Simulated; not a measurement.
# Emission and its phonon sideband, S = 37.7

A model of a colour centre with displaced harmonic modes; the modes are chosen for illustration and stand for no material. The left panel shows three vibrations and how strongly an electronic transition excites each, the right one the spectrum that follows, at 0 K and 400 K. The transition without any vibration lies at 2.116 eV (dashed).

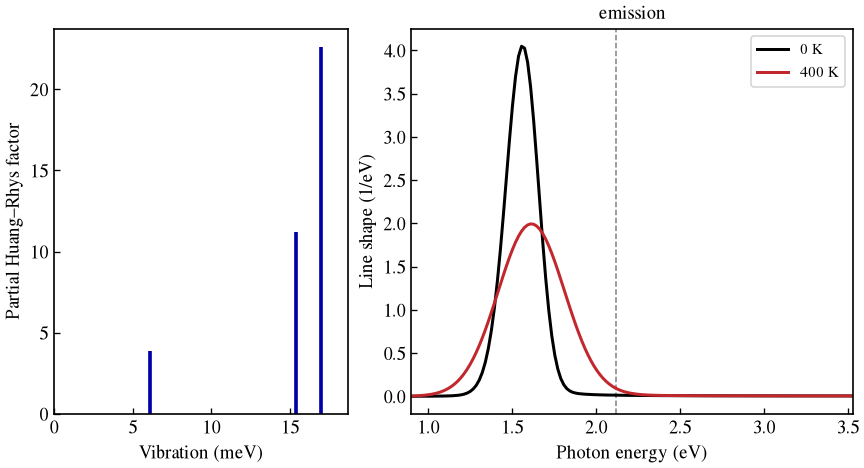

The Huang–Rhys factors add up to 37.67, the mean number of quanta that the transition leaves behind at low temperature. The mode at 17.0 meV carries the largest part of the relaxation energy, which is 0.58 eV in all. At absolute zero the zero-phonon line has a share exp(−37.67) = 4.4 × 10⁻¹⁷ of the line shape, before the factor of the photon energy that emission and absorption add, so the spectrum is all sideband. From 0 K to 400 K the emission's width at half height goes from 216 to 450 meV.

Unless a measurement is named, the values are calculated.

The run (sum-sidebands (post-processing)) took 1.2 s on 1 thread of Arm Neoverse N1, shared host.
